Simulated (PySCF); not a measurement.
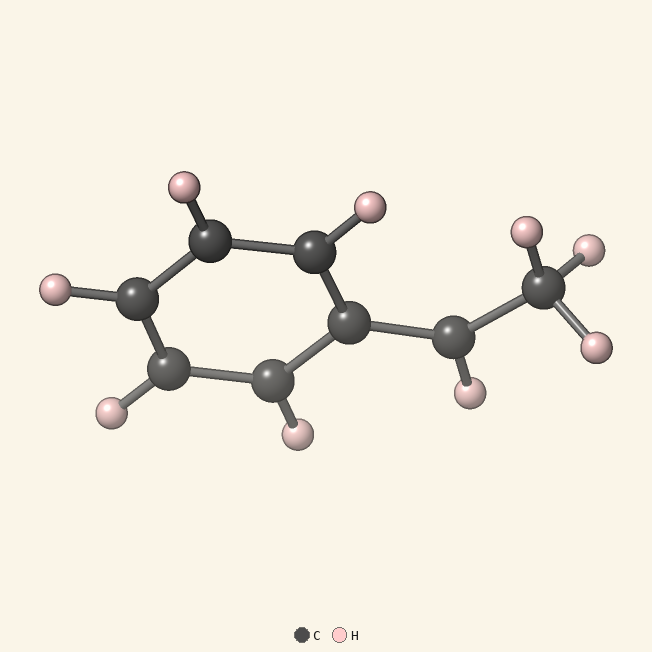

Depth is shown by fading: the farther an atom, the more it takes the colour of the background. State: charge +1, singlet. The computed structure is the end point of a GFN2-xTB optimisation. No frequency run is at hand to confirm it as a minimum.

### List the symmetry elements and name the point group.

It has 1 mirror plane, so the point group is Cs. The group has 2 operations. The geometry is achiral, and symmetry allows a dipole moment.

Time and hardware: the TDDFT CAM-B3LYP/def2-SVPD run behind this (17 atoms in its input) needed 45 s on one thread (processor not recorded).
